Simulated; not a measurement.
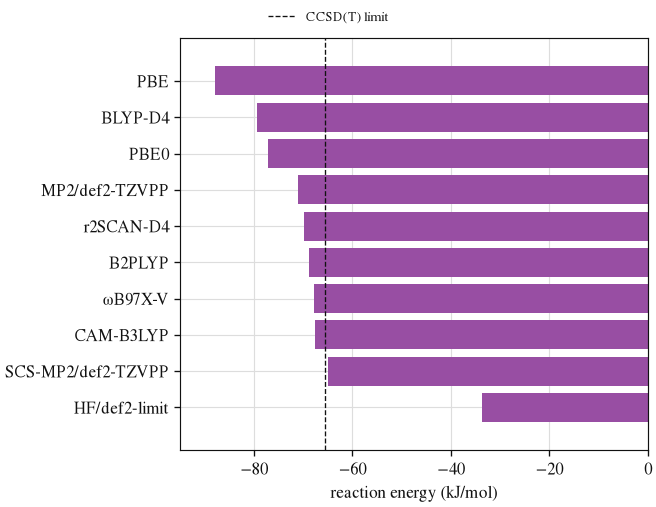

Electronic reaction energy of CH₇NSi (C[SiH2]N) + CH₃ ([CH3]) [doublet] → CH₆NSi (C[SiH]N) [doublet] + CH₄ (C) (SMILES in brackets) at several levels (functionals in def2-TZVPP unless a basis is named), isolated molecules at PBE0-D4 triple-zeta geometries, minima by their frequencies, no zero-point or thermal terms. The line is frozen-core CCSD(T) at the basis limit (MP2 extrapolated from triple and quadruple zeta, plus CCSD(T) less MP2 in a smaller set). B2PLYP holds a correlation term that converges slowly with the basis, so part of the distance to the limit is basis error. No dispersion term is added to PBE, PBE0, B2PLYP and CAM-B3LYP. The distance of MP2/def2-TZVPP and SCS-MP2/def2-TZVPP to the limit includes basis error.

### What range do the values span, the line included?

From −87.9 kJ/mol (PBE) to −33.6 kJ/mol (HF/def2-limit).

### What do zero-point energy and temperature add?

Zero-point change 15.7 kJ/mol; at 298.15 K and 1 bar the CCSD(T) limit plus thermal terms gives an enthalpy of reaction of −51.4 and a free energy of −48.7 kJ/mol (harmonic PBE0-D4 modes, ideal gas).
